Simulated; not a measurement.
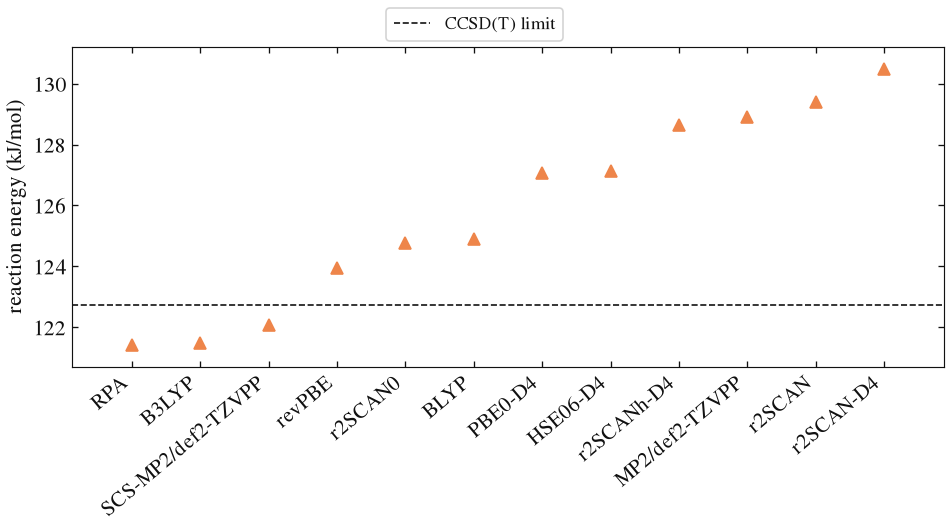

Electronic reaction energy of BSiN₂H₇ (NB[SiH2]N) + H₂ ([H][H]) → BSiNH₆ (B[SiH2]N) + NH₃ (N) (SMILES in brackets) at several levels (functionals in def2-TZVPP unless a basis is named), isolated molecules at PBE0-D4 triple-zeta geometries, minima by their frequencies, no zero-point or thermal terms. The line is frozen-core CCSD(T) at the basis limit (MP2 extrapolated from triple and quadruple zeta, plus CCSD(T) less MP2 in a smaller set). RPA holds a correlation term that converges slowly with the basis, so part of the distance to the limit is basis error. No dispersion term is added to B3LYP, revPBE, r2SCAN0, BLYP and r2SCAN. The distance of SCS-MP2/def2-TZVPP and MP2/def2-TZVPP to the limit includes basis error.

What do zero-point energy and temperature add?

Answer. Zero-point change 9.1 kJ/mol; at 298.15 K and 1 bar the CCSD(T) limit plus thermal terms gives an enthalpy of reaction of 130.4 and a free energy of 122.5 kJ/mol (harmonic PBE0-D4 modes, ideal gas).

What range do the values span, the line included?

Answer. From 121.4 kJ/mol (RPA) to 130.5 kJ/mol (r2SCAN-D4).

Caveats: one conformer of each flexible molecule.
